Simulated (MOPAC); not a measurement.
## Run report: GeH3S, geometry relaxation

GeH3S, multiplicity 2, computed with PM6-D3H4, unrestricted, dispersion D3H4 (MOPAC 23.2.5).

The atoms were displaced at random from an optimised geometry.

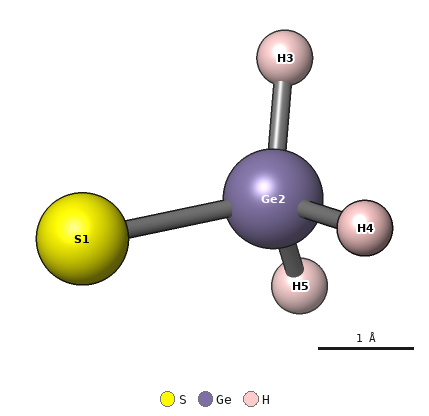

*The structure as given in the input (ball-and-stick view, seen at a tilt; atoms are numbered from 1 in the order of the input). Sticks mark near contacts.*

## Key numbers

- outcome: converged
- total energy: −10.804216 hartree
- dispersion energy: −0.000217 hartree
- heat of formation: 39.17 kcal/mol
- basis functions: 16
- largest force: 0.001 eV/Å
- ⟨S²⟩: 0.753
- dipole moment: 2.24 D
- hardware: 1 thread of Arm Neoverse N1, 54 GiB of memory available, shared host
- peak memory: 0.073 GiB

## Notes

Notes on the run: HEAT OF FORMATION IS ESSENTIALLY STATIONARY. MOPAC's energies along a path are heats of formation.

## Input (run.mop)
```
DISP CYCLES=300 GNORM=0.01 BONDS DOUBLET UHF MULLIK PM6-D3H4 AUX(PRECISION=9) THREADS=1
GeH3S

S      1.416460    -0.324106     1.473940
Ge    -0.112222     0.012595    -0.098407
H     -1.021554     1.206488     0.264987
H      0.698927     0.332267    -1.352327
H     -0.958643    -1.259843    -0.308660
```

Command:
```bash
mopac run.mop
```

## The program's output
```
MOPAC v23.2.5
PM6-D3H4 CALCULATION RESULTS

 *  PM6-D3H4   - CORRECT DISPERSION AND HYDROGEN BOND TERMS USING THE D3H4 METHOD
 *  DOUBLET    - SPIN STATE DEFINED AS A DOUBLET
 *  UHF        - UNRESTRICTED HARTREE-FOCK CALCULATION
 *  THREADS=1  - MULTI-THREADING NOT USED
 *  CYCLES=    - DO A MAXIMUM OF 300 STEPS
 *  GNORM      - EXIT WHEN GRADIENT NORM DROPS BELOW 0.010
 *  AUX        - OUTPUT AUXILIARY INFORMATION
 *  DISP       - PRINT DISPERSION AND HYDROGEN BOND ENERGIES
 *  BONDS      - FINAL BOND-ORDER MATRIX TO BE PRINTED
 *  MULLIK     - THE MULLIKEN ANALYSIS TO BE PERFORMED
DISP CYCLES=300 GNORM=0.01 BONDS DOUBLET UHF MULLIK PM6-D3H4 AUX(PRECISION=9) THREADS=1
 GeH3S

   ATOM   CHEMICAL          X               Y               Z
  NUMBER   SYMBOL      (ANGSTROMS)     (ANGSTROMS)     (ANGSTROMS)

     1       S          1.41646000  *  -0.32410600  *   1.47394000  *
     2      Ge         -0.11222200  *   0.01259500  *  -0.09840700  *
     3       H         -1.02155400  *   1.20648800  *   0.26498700  *
     4       H          0.69892700  *   0.33226700  *  -1.35232700  *
     5       H         -0.95864300  *  -1.25984300  *  -0.30866000  *

          CARTESIAN COORDINATES

    NO.       ATOM           X           Y           Z

     1         S          1.4165     -0.3241      1.4739
     2        Ge         -0.1122      0.0126     -0.0984
     3         H         -1.0216      1.2065      0.2650
     4         H          0.6989      0.3323     -1.3523
     5         H         -0.9586     -1.2598     -0.3087

           Empirical Formula: H3 S Ge  =     5 atoms

      MOLECULAR POINT GROUP   :   C1

 DOUBLET STATE CALCULATION

          UHF CALCULATION, NO. OF ALPHA ELECTRONS =    7
                           NO. OF BETA  ELECTRONS =    6

          Geometry optimization using EF

          DIAGONAL MATRIX USED AS START HESSIAN
```

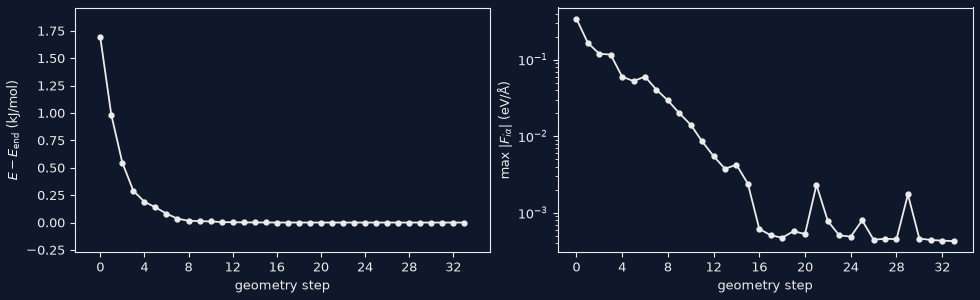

*Progress of the relaxation, step by step (steps are counted from 0).*

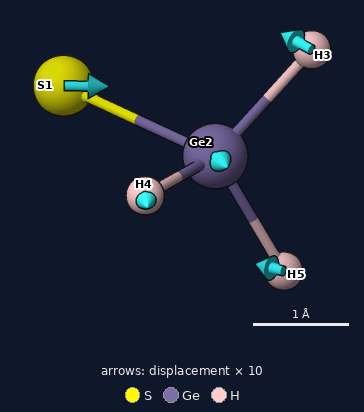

*The starting structure with the displacements as teal arrows, magnified 10 times (ball-and-stick view, seen at a tilt). The two geometries are laid on each other by the best rigid fit.*

Over 33 geometry steps the energy falls by 1.69 kJ/mol. The largest force component goes from 0.34 to 0.00043 eV/Å. S1 moves most after the best rigid fit: 0.050 Å. By element the largest moves are S 0.050 Å, H 0.047 Å, Ge 0.033 Å. Among the contacts that change: Ge2–H3 1.544 → 1.526 Å, S1–Ge2 2.219 → 2.214 Å. Among the angles that change: S1–Ge2–H3 110.9° → 107.3°, S1–Ge2–H5 110.5° → 107.5°, H3–Ge2–H5 110.3° → 112.6°. (Atoms are counted from 1 in the order of the input.)

```
 CYCLE:     1 TIME:   0.008 TIME LEFT:  2.00D  GRAD.:    14.860 HEAT:  39.57306
 CYCLE:     2 TIME:   0.000 TIME LEFT:  2.00D  GRAD.:     7.533 HEAT:  39.40383
 CYCLE:     3 TIME:   0.008 TIME LEFT:  2.00D  GRAD.:     4.807 HEAT:  39.29924
 CYCLE:     4 TIME:   0.000 TIME LEFT:  2.00D  GRAD.:     3.940 HEAT:  39.23784
 CYCLE:     5 TIME:   0.000 TIME LEFT:  2.00D  GRAD.:     2.919 HEAT:  39.21384
 CYCLE:     6 TIME:   0.000 TIME LEFT:  2.00D  GRAD.:     2.525 HEAT:  39.20178
 CYCLE:     7 TIME:   0.008 TIME LEFT:  2.00D  GRAD.:     2.824 HEAT:  39.18803
 CYCLE:     8 TIME:   0.000 TIME LEFT:  2.00D  GRAD.:     1.931 HEAT:  39.17698
 CYCLE:     9 TIME:   0.000 TIME LEFT:  2.00D  GRAD.:     0.851 HEAT:  39.17241
 CYCLE:    10 TIME:   0.000 TIME LEFT:  2.00D  GRAD.:     0.659 HEAT:  39.17174
 CYCLE:    11 TIME:   0.008 TIME LEFT:  2.00D  GRAD.:     0.518 HEAT:  39.17089
 CYCLE:    12 TIME:   0.000 TIME LEFT:  2.00D  GRAD.:     0.325 HEAT:  39.16958
 CYCLE:    13 TIME:   0.000 TIME LEFT:  2.00D  GRAD.:     0.254 HEAT:  39.16917
 CYCLE:    14 TIME:   0.000 TIME LEFT:  2.00D  GRAD.:     0.190 HEAT:  39.16895
 CYCLE:    15 TIME:   0.008 TIME LEFT:  2.00D  GRAD.:     0.157 HEAT:  39.16881
 CYCLE:    16 TIME:   0.000 TIME LEFT:  2.00D  GRAD.:     0.087 HEAT:  39.16868
 CYCLE:    17 TIME:   0.008 TIME LEFT:  2.00D  GRAD.:     0.034 HEAT:  39.16862
 CYCLE:    18 TIME:   0.000 TIME LEFT:  2.00D  GRAD.:     0.028 HEAT:  39.16859
 CYCLE:    19 TIME:   0.000 TIME LEFT:  2.00D  GRAD.:     0.025 HEAT:  39.16857
 CYCLE:    20 TIME:   0.000 TIME LEFT:  2.00D  GRAD.:     0.028 HEAT:  39.16855
 CYCLE:    21 TIME:   0.008 TIME LEFT:  2.00D  GRAD.:     0.023 HEAT:  39.16854
 CYCLE:    22 TIME:   0.000 TIME LEFT:  2.00D  GRAD.:     0.092 HEAT:  39.16856
 CYCLE:    23 TIME:   0.000 TIME LEFT:  2.00D  GRAD.:     0.034 HEAT:  39.16853
 CYCLE:    24 TIME:   0.000 TIME LEFT:  2.00D  GRAD.:     0.019 HEAT:  39.16853
 CYCLE:    25 TIME:   0.008 TIME LEFT:  2.00D  GRAD.:     0.017 HEAT:  39.16853
 CYCLE:    26 TIME:   0.000 TIME LEFT:  2.00D  GRAD.:     0.041 HEAT:  39.16853
 CYCLE:    27 TIME:   0.000 TIME LEFT:  2.00D  GRAD.:     0.018 HEAT:  39.16852
 CYCLE:    28 TIME:   0.000 TIME LEFT:  2.00D  GRAD.:     0.017 HEAT:  39.16852
 CYCLE:    29 TIME:   0.000 TIME LEFT:  2.00D  GRAD.:     0.016 HEAT:  39.16852
 CYCLE:    30 TIME:   0.008 TIME LEFT:  2.00D  GRAD.:     0.079 HEAT:  39.16855
 CYCLE:    31 TIME:   0.000 TIME LEFT:  2.00D  GRAD.:     0.022 HEAT:  39.16853
 CYCLE:    32 TIME:   0.000 TIME LEFT:  2.00D  GRAD.:     0.018 HEAT:  39.16853
 CYCLE:    33 TIME:   0.000 TIME LEFT:  2.00D  GRAD.:     0.016 HEAT:  39.16853
 CYCLE:    34 TIME:   0.008 TIME LEFT:  2.00D  GRAD.:     0.015 HEAT:  39.16853

 HEAT OF FORMATION IS ESSENTIALLY STATIONARY

 -------------------------------------------------------------------------------
 DISP CYCLES=300 GNORM=0.01 BONDS DOUBLET UHF MULLIK PM6-D3H4 AUX(PRECISION=9) THREADS=1
 GeH3S

     GEOMETRY OPTIMISED USING EIGENVECTOR FOLLOWING (EF).
     SCF FIELD WAS ACHIEVED

                              PM6-D3H4 CALCULATION

          FINAL HEAT OF FORMATION =         39.16853 KCAL/MOL =     163.88111 KJ/MOL

          TOTAL ENERGY            =      -6779.74796 KCAL/MOL = ELECTRONIC ENERGY + CORE-CORE REPULSION
          ENERGY OF ATOMS         =       6818.88929 KCAL/MOL
                              SUM =         39.14133 KCAL/MOL
          DISPERSION ENERGY       =         -0.13644 KCAL/MOL
          H - H CORRECTION ENERGY =          0.16363 KCAL/MOL
                              SUM =         39.16853 KCAL/MOL = FINAL HEAT OF FORMATION

          TOTAL ENERGY            =       -293.99770 EV
          ELECTRONIC ENERGY       =       -605.72356 EV
          CORE-CORE REPULSION     =        311.72587 EV
          COSMO AREA              =        102.53 SQUARE ANGSTROMS
          COSMO VOLUME            =         90.36 CUBIC ANGSTROMS

          GRADIENT NORM           =          0.01534          =       0.00686 PER ATOM
          IONIZATION POTENTIAL    =          9.171894 EV
          ALPHA SOMO LUMO (EV)    =         -9.616 -1.095
          BETA  SOMO LUMO (EV)    =         -9.172 -2.457
          NO. OF ALPHA ELECTRONS  =          7
          NO. OF BETA  ELECTRONS  =          6
          MOLECULAR WEIGHT        =        107.6737         POINT GROUP:  Cs

          MOLECULAR DIMENSIONS (Angstroms)

            Atom       Atom       Distance
            H     5    S     1     3.04302
            H     3    H     4     2.53061
            S     1    H     3     1.91478

          SCF CALCULATIONS        =         35

          WALL-CLOCK TIME         =      0.086 SECONDS
          COMPUTATION TIME        =      0.085 SECONDS

   ATOM   CHEMICAL          X               Y               Z
  NUMBER   SYMBOL      (ANGSTROMS)     (ANGSTROMS)     (ANGSTROMS)

     1       S          1.40026100  *  -0.32304521  *   1.47278966  *
     2      Ge         -0.11168787  *   0.01468575  *  -0.10922153  *
     3       H         -0.97260219  *   1.19659646  *   0.32902970  *
     4       H          0.69325491  *   0.33317683  *  -1.36933678  *
     5       H         -0.91509458  *  -1.27458730  *  -0.25742735  *

                             CARTESIAN COORDINATES

   1    S        1.400261003    -0.323045209     1.472789656
   2   Ge       -0.111687868     0.014685754    -0.109221528
   3    H       -0.972602187     1.196596462     0.329029698
   4    H        0.693254911     0.333176833    -1.369336782
   5    H       -0.915094581    -1.274587301    -0.257427354

           Empirical Formula: H3 S Ge  =     5 atoms

      MOLECULAR POINT GROUP   :   Cs

          ALPHA EIGENVALUES
 -28.91121 -19.16608 -12.87374 -12.75069 -11.23825 -10.38208  -9.61574  -1.09538
   0.47401   0.53352   0.68217   0.73656   0.75933   2.07595   2.19480   2.79055

           BETA EIGENVALUES
 -24.42649 -18.79132 -12.70423 -12.57938 -10.78502  -9.17189  -2.45693  -0.79017
   0.47556   0.64059   0.74633   0.78431   0.79725   2.18284   2.21639   2.85937

              NET ATOMIC CHARGES AND DIPOLE CONTRIBUTIONS

  ATOM NO.   TYPE          CHARGE      No. of ELECS.   s-Pop       p-Pop       d-Pop
    1          S          -0.197358        6.1974     1.97246     4.17819     0.04671
    2         Ge          -0.134067        4.1341     1.20768     2.92638
    3          H           0.108394        0.8916     0.89161
    4          H           0.115191        0.8848     0.88481
    5          H           0.107840        0.8922     0.89216
 DIPOLE           X         Y         Z       TOTAL
 POINT-CHG.    -1.852     0.444    -2.045     2.795
 HYBRID         0.376    -0.086     0.400     0.556
 SUM           -1.476     0.358    -1.646     2.240

          ATOMIC ORBITAL ELECTRON POPULATIONS

     Atom    s        px        py        pz      x^2-y^2     xz        z^2       yz        xy
    1  S   1.97246   1.09116   1.95190   1.13513   0.00669   0.03025   0.00461   0.00267   0.00249
    2 Ge   1.20768   0.94776   1.05057   0.92805
    3  H   0.89161
    4  H   0.88481
    5  H   0.89216

                    (SZ)    =    0.500000
                    (S**2)  =    0.753104

          ATOMIC ORBITAL SPIN POPULATIONS

    Atom   Total    s     px     py     pz   x^2-y^2  xz     z^2    yz     xy
         Atomic
    1  S  1.0125  0.006  0.529  0.022  0.462 -0.001 -0.003 -0.001 -0.000 -0.000
    2 Ge -0.0591 -0.006 -0.020 -0.006 -0.027
    3  H  0.0084  0.008
    4  H  0.0316  0.032
    5  H  0.0067  0.007

          BONDING CONTRIBUTION OF EACH ALPHA M.O.

  0.1293  0.8475  0.8988  0.9478  0.8828  0.1319  0.0859 -0.7825 -0.1199 -0.0238
 -0.0000 -0.0259 -0.0348 -0.9573 -0.9528 -1.0271

          BONDING CONTRIBUTION OF EACH BETA  M.O.

  0.2587  0.7891  0.9634  1.0456  0.8459  0.0732 -0.0695 -0.7492 -0.2088 -0.0203
 -0.0246 -0.0001 -0.0076 -0.9332 -0.9503 -1.0122

            (VALENCIES)   BOND ORDERS

     1  S     (1.994)     2 Ge 1.029

     2 Ge     (3.900)     1  S 1.029     5  H 1.010     3  H 1.009     4  H 1.001

     3  H     (0.988)     2 Ge 1.009

     4  H     (0.987)     2 Ge 1.001

     5  H     (0.988)     2 Ge 1.010

           MULLIKEN POPULATION ANALYSIS

        MULLIKEN POPULATIONS AND CHARGES

      NO.  ATOM   POPULATION      CHARGE
        1    S     6.268117     -0.268117
        2   Ge     4.142976     -0.142976
        3    H     0.864323      0.135677
        4    H     0.859865      0.140135
        5    H     0.864718      0.135282

 *                    *
 * JOB ENDED NORMALLY *
 *                    *

 TOTAL JOB TIME:             0.09 SECONDS

 == MOPAC DONE ==
```

## Trajectory as extended XYZ (Å, eV, eV/Å), 20 of the 34 frames kept, from step=0 to step=33
```
5
Properties=species:S:1:pos:R:3:forces:R:3 step=0 energy=1.71605
S     1.4165   -0.3241    1.4739   -0.2118   0.0323  -0.1253
Ge   -0.1122    0.0126   -0.0984   -0.3433   0.0135  -0.0181
H    -1.0216    1.2065    0.2650    0.2572  -0.2350   0.0482
H     0.6989    0.3323   -1.3523    0.0657   0.0012  -0.0346
H    -0.9586   -1.2598   -0.3087    0.2321   0.1880   0.1298
5
Properties=species:S:1:pos:R:3:forces:R:3 step=2 energy=1.70418
S     1.4085   -0.3234    1.4706   -0.0672   0.0106  -0.0208
Ge   -0.1111    0.0132   -0.1024   -0.0575   0.0607  -0.0438
H    -1.0069    1.1860    0.2886    0.0631   0.0479   0.0743
H     0.7053    0.3330   -1.3535    0.0317   0.0002  -0.0320
H    -0.9444   -1.2494   -0.2786    0.0299  -0.1194   0.0223
5
Properties=species:S:1:pos:R:3:forces:R:3 step=3 energy=1.70151
S     1.4042   -0.3231    1.4705   -0.0124   0.0020   0.0063
Ge   -0.1105    0.0142   -0.1064   -0.0109   0.0481  -0.0533
H    -0.9985    1.1815    0.3114    0.0378   0.0748   0.0379
H     0.7092    0.3322   -1.3592   -0.0292  -0.0086   0.0210
H    -0.9376   -1.2546   -0.2611    0.0147  -0.1163  -0.0118
5
Properties=species:S:1:pos:R:3:forces:R:3 step=5 energy=1.69995
S     1.4017   -0.3228    1.4714   -0.0074  -0.0002   0.0026
Ge   -0.1109    0.0154   -0.1102   -0.0433  -0.0280   0.0255
H    -0.9889    1.1844    0.3313    0.0436   0.0284  -0.0180
H     0.7104    0.3301   -1.3617   -0.0455  -0.0007   0.0136
H    -0.9306   -1.2667   -0.2507    0.0525   0.0004  -0.0237
5
Properties=species:S:1:pos:R:3:forces:R:3 step=7 energy=1.69887
S     1.4021   -0.3225    1.4713   -0.0154  -0.0029   0.0030
Ge   -0.1129    0.0148   -0.1083   -0.0230  -0.0204  -0.0092
H    -0.9790    1.1958    0.3273    0.0301  -0.0200  -0.0137
H     0.7063    0.3292   -1.3619   -0.0300   0.0027   0.0123
H    -0.9218   -1.2737   -0.2623    0.0383   0.0406   0.0076
5
Properties=species:S:1:pos:R:3:forces:R:3 step=9 energy=1.69865
S     1.4015   -0.3224    1.4711   -0.0048  -0.0037   0.0087
Ge   -0.1135    0.0145   -0.1082    0.0200  -0.0005  -0.0058
H    -0.9736    1.1976    0.3273    0.0003  -0.0003  -0.0027
H     0.7039    0.3301   -1.3618   -0.0145   0.0050  -0.0038
H    -0.9165   -1.2741   -0.2623   -0.0010  -0.0005   0.0035
5
Properties=species:S:1:pos:R:3:forces:R:3 step=10 energy=1.69861
S     1.4013   -0.3226    1.4713   -0.0016  -0.0024   0.0080
Ge   -0.1130    0.0145   -0.1085    0.0128   0.0017  -0.0047
H    -0.9745    1.1965    0.3273    0.0022   0.0036  -0.0017
H     0.7027    0.3313   -1.3629   -0.0141   0.0013   0.0001
H    -0.9172   -1.2735   -0.2601    0.0007  -0.0042  -0.0017
5
Properties=species:S:1:pos:R:3:forces:R:3 step=12 energy=1.69854
S     1.4005   -0.3231    1.4723    0.0027   0.0014   0.0014
Ge   -0.1120    0.0145   -0.1090   -0.0028   0.0055   0.0018
H    -0.9734    1.1971    0.3267    0.0009  -0.0019   0.0017
H     0.6960    0.3347   -1.3669   -0.0022  -0.0055   0.0001
H    -0.9159   -1.2745   -0.2567    0.0015   0.0004  -0.0049
5
Properties=species:S:1:pos:R:3:forces:R:3 step=14 energy=1.69852
S     1.4006   -0.3230    1.4724   -0.0009   0.0009  -0.0002
Ge   -0.1122    0.0145   -0.1089    0.0042   0.0012  -0.0001
H    -0.9727    1.1975    0.3273   -0.0013  -0.0022   0.0015
H     0.6958    0.3336   -1.3671   -0.0023  -0.0022  -0.0010
H    -0.9152   -1.2748   -0.2581    0.0003   0.0023  -0.0003
5
Properties=species:S:1:pos:R:3:forces:R:3 step=16 energy=1.69851
S     1.4005   -0.3230    1.4726    0.0002   0.0005  -0.0006
Ge   -0.1120    0.0146   -0.1090    0.0006  -0.0004   0.0001
H    -0.9728    1.1969    0.3282   -0.0003  -0.0004   0.0004
H     0.6946    0.3330   -1.3682   -0.0004   0.0001  -0.0004
H    -0.9153   -1.2745   -0.2582    0.0000   0.0001   0.0005
5
Properties=species:S:1:pos:R:3:forces:R:3 step=17 energy=1.69851
S     1.4004   -0.3230    1.4726    0.0005   0.0005  -0.0004
Ge   -0.1119    0.0147   -0.1090   -0.0001  -0.0005   0.0000
H    -0.9729    1.1967    0.3284   -0.0001   0.0001   0.0002
H     0.6943    0.3329   -1.3685   -0.0003   0.0003  -0.0001
H    -0.9153   -1.2745   -0.2581    0.0000  -0.0004   0.0003
5
Properties=species:S:1:pos:R:3:forces:R:3 step=19 energy=1.69851
S     1.4004   -0.3230    1.4727    0.0005   0.0005  -0.0004
Ge   -0.1118    0.0147   -0.1091   -0.0003  -0.0006   0.0001
H    -0.9728    1.1967    0.3286    0.0000   0.0001   0.0001
H     0.6940    0.3330   -1.3688   -0.0002   0.0003  -0.0001
H    -0.9152   -1.2745   -0.2579    0.0000  -0.0003   0.0002
5
Properties=species:S:1:pos:R:3:forces:R:3 step=21 energy=1.69851
S     1.4002   -0.3231    1.4728    0.0015   0.0008  -0.0008
Ge   -0.1117    0.0147   -0.1092   -0.0023   0.0003   0.0017
H    -0.9726    1.1967    0.3289    0.0000  -0.0009  -0.0003
H     0.6932    0.3335   -1.3693    0.0007  -0.0008   0.0004
H    -0.9150   -1.2747   -0.2571    0.0001   0.0007  -0.0011
5
Properties=species:S:1:pos:R:3:forces:R:3 step=23 energy=1.69851
S     1.4003   -0.3230    1.4727    0.0004   0.0005  -0.0001
Ge   -0.1117    0.0147   -0.1092   -0.0002  -0.0001   0.0001
H    -0.9727    1.1967    0.3288    0.0000  -0.0003   0.0002
H     0.6936    0.3332   -1.3690   -0.0003   0.0000  -0.0001
H    -0.9151   -1.2746   -0.2576    0.0001   0.0000   0.0000
5
Properties=species:S:1:pos:R:3:forces:R:3 step=24 energy=1.69851
S     1.4003   -0.3230    1.4727    0.0003   0.0005  -0.0001
Ge   -0.1117    0.0147   -0.1092   -0.0001  -0.0002   0.0000
H    -0.9727    1.1967    0.3288   -0.0001  -0.0002   0.0002
H     0.6936    0.3331   -1.3691   -0.0002   0.0000   0.0000
H    -0.9151   -1.2746   -0.2576    0.0000  -0.0001   0.0000
5
Properties=species:S:1:pos:R:3:forces:R:3 step=26 energy=1.69851
S     1.4003   -0.3230    1.4727    0.0002   0.0004  -0.0001
Ge   -0.1117    0.0147   -0.1092    0.0001  -0.0002  -0.0002
H    -0.9727    1.1966    0.3289    0.0000  -0.0002   0.0002
H     0.6935    0.3331   -1.3691   -0.0004   0.0001  -0.0001
H    -0.9151   -1.2746   -0.2575    0.0000  -0.0001   0.0001
5
Properties=species:S:1:pos:R:3:forces:R:3 step=28 energy=1.69851
S     1.4003   -0.3230    1.4728    0.0003   0.0005  -0.0002
Ge   -0.1117    0.0147   -0.1092   -0.0001  -0.0003   0.0000
H    -0.9727    1.1966    0.3289   -0.0001  -0.0001   0.0001
H     0.6934    0.3331   -1.3692   -0.0001   0.0001   0.0000
H    -0.9151   -1.2746   -0.2575    0.0000  -0.0001   0.0000
5
Properties=species:S:1:pos:R:3:forces:R:3 step=30 energy=1.69851
S     1.4003   -0.3230    1.4728    0.0002   0.0004  -0.0001
Ge   -0.1117    0.0147   -0.1092    0.0003  -0.0003  -0.0003
H    -0.9726    1.1966    0.3290   -0.0001  -0.0001   0.0003
H     0.6934    0.3332   -1.3693   -0.0005   0.0001  -0.0001
H    -0.9151   -1.2746   -0.2575    0.0000  -0.0001   0.0002
5
Properties=species:S:1:pos:R:3:forces:R:3 step=31 energy=1.69851
S     1.4003   -0.3230    1.4728    0.0003   0.0004  -0.0002
Ge   -0.1117    0.0147   -0.1092   -0.0003  -0.0003   0.0003
H    -0.9726    1.1966    0.3290   -0.0001  -0.0001   0.0000
H     0.6932    0.3332   -1.3694    0.0000   0.0000   0.0000
H    -0.9151   -1.2746   -0.2574    0.0001  -0.0001   0.0000
5
Properties=species:S:1:pos:R:3:forces:R:3 step=33 energy=1.69851
S     1.4003   -0.3230    1.4728    0.0003   0.0004  -0.0002
Ge   -0.1117    0.0147   -0.1092   -0.0002  -0.0003   0.0001
H    -0.9726    1.1966    0.3290   -0.0001  -0.0001   0.0001
H     0.6933    0.3332   -1.3693   -0.0001   0.0001   0.0000
H    -0.9151   -1.2746   -0.2574    0.0001  -0.0001   0.0000
```

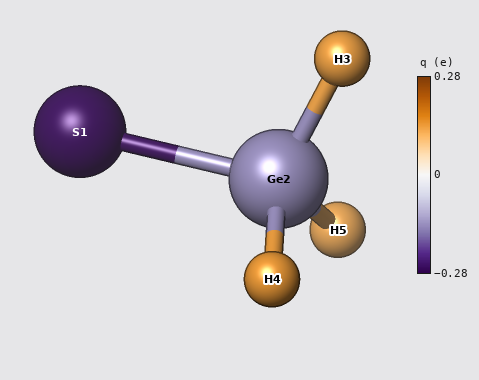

*Mulliken charges, as the colour of each atom (ball-and-stick view, seen at a tilt; atoms are numbered from 1 in the order of the input).*

By element: S −0.27, Ge −0.14 and H +0.14 e.
